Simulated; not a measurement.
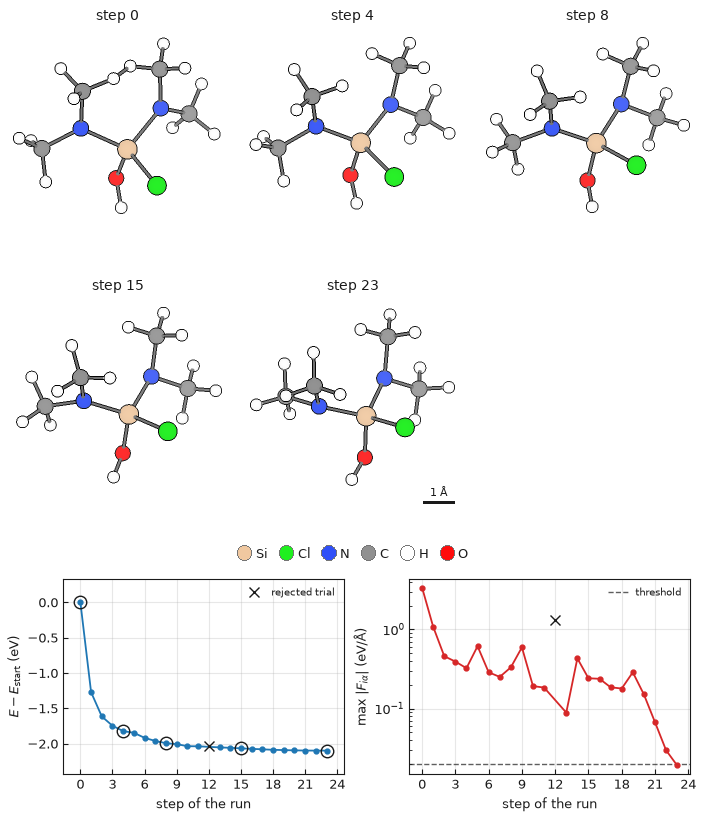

Frames of a relaxation of C4H13ClN2OSi, marked on the history of the run. A ball-and-stick model, seen at a tilt.

The run prepares the start of a later molecular dynamics calculation, from a guessed geometry.

Computed with RKS PBE0-D4/STO-3G. Set-up: no spin polarisation; force threshold 0.02 eV/Å; at most 40 steps.

Q: Describe the path.

A: An H atom moves most after the best rigid fit: 2.05 Å. By element the largest moves are H 2.05 Å, Cl 1.09 Å, C 1.07 Å, O 0.76 Å, N 0.51 Å, Si 0.25 Å. Among the contacts that change: H–H 1.021 → 3.405 Å, N–Si 1.819 → 1.734 Å, C–N 1.470 → 1.484 Å, C–H 1.110 → 1.101 Å. Among the angles between lasting bonds that change: C–N–C 120.0° → 112.1°, C–N–C 120.0° → 112.8°, N–Si–O 109.5° → 103.3°. Among other motions, groups turn about O–Si by about 55°. Over 22 accepted moves (23 points after the start) the energy falls by 2.097 eV. Largest force component: 3.4 eV/Å at the start, 0.019 eV/Å at the end. The line search rejected the trial step at point 12 of the run, counted from 0. From step 0 to 4: an H atom moves most (0.69 Å), energy −1.820 eV. From step 4 to 8: an H atom moves most (0.77 Å), energy −0.171 eV. From step 8 to 15: an H atom moves most (0.58 Å), energy −0.073 eV. From step 15 to 23: an H atom moves most (0.70 Å), energy −0.032 eV.

```json
{"step": "0", "E − E(0), eV": "0.0000", "largest force component, eV/Å": "3.3710", "note": ""}
{"step": "1", "E − E(0), eV": "-1.2703", "largest force component, eV/Å": "1.0779", "note": ""}
{"step": "2", "E − E(0), eV": "-1.6129", "largest force component, eV/Å": "0.4584", "note": ""}
{"step": "3", "E − E(0), eV": "-1.7452", "largest force component, eV/Å": "0.3919", "note": ""}
{"step": "4", "E − E(0), eV": "-1.8205", "largest force component, eV/Å": "0.3234", "note": ""}
{"step": "5", "E − E(0), eV": "-1.8448", "largest force component, eV/Å": "0.6132", "note": ""}
{"step": "6", "E − E(0), eV": "-1.9159", "largest force component, eV/Å": "0.2873", "note": ""}
{"step": "7", "E − E(0), eV": "-1.9601", "largest force component, eV/Å": "0.2508", "note": ""}
{"step": "8", "E − E(0), eV": "-1.9920", "largest force component, eV/Å": "0.3312", "note": ""}
{"step": "9", "E − E(0), eV": "-2.0046", "largest force component, eV/Å": "0.5925", "note": ""}
{"step": "10", "E − E(0), eV": "-2.0342", "largest force component, eV/Å": "0.1920", "note": ""}
{"step": "11", "E − E(0), eV": "-2.0356", "largest force component, eV/Å": "0.1839", "note": ""}
{"step": "12", "E − E(0), eV": "-2.0249", "largest force component, eV/Å": "1.2962", "note": "rejected"}
{"step": "13", "E − E(0), eV": "-2.0508", "largest force component, eV/Å": "0.0888", "note": ""}
{"step": "14", "E − E(0), eV": "-2.0570", "largest force component, eV/Å": "0.4301", "note": ""}
{"step": "15", "E − E(0), eV": "-2.0647", "largest force component, eV/Å": "0.2411", "note": ""}
{"step": "16", "E − E(0), eV": "-2.0715", "largest force component, eV/Å": "0.2375", "note": ""}
{"step": "17", "E − E(0), eV": "-2.0781", "largest force component, eV/Å": "0.1854", "note": ""}
{"step": "18", "E − E(0), eV": "-2.0853", "largest force component, eV/Å": "0.1789", "note": ""}
{"step": "19", "E − E(0), eV": "-2.0892", "largest force component, eV/Å": "0.2868", "note": ""}
{"step": "20", "E − E(0), eV": "-2.0931", "largest force component, eV/Å": "0.1505", "note": ""}
{"step": "21", "E − E(0), eV": "-2.0954", "largest force component, eV/Å": "0.0671", "note": ""}
{"step": "22", "E − E(0), eV": "-2.0966", "largest force component, eV/Å": "0.0297", "note": ""}
{"step": "23", "E − E(0), eV": "-2.0968", "largest force component, eV/Å": "0.0191", "note": ""}
```

Limits of the set-up: STO-3G is a minimal basis, so the numbers are rough.

Timing: the PBE0-D4/STO-3G relaxation behind this (22 atoms in its input) needed 6.5 min of wall time on one thread of Arm Neoverse N1, with a peak memory of 0.21 GiB. Launch command: `dft run input.yaml --threads 1 --pin off --max-ram 2048MiB --backend cpu --events-out ev --progress --plain --runs-dir out`. The host was shared, so the time is rough. The program was a development build.
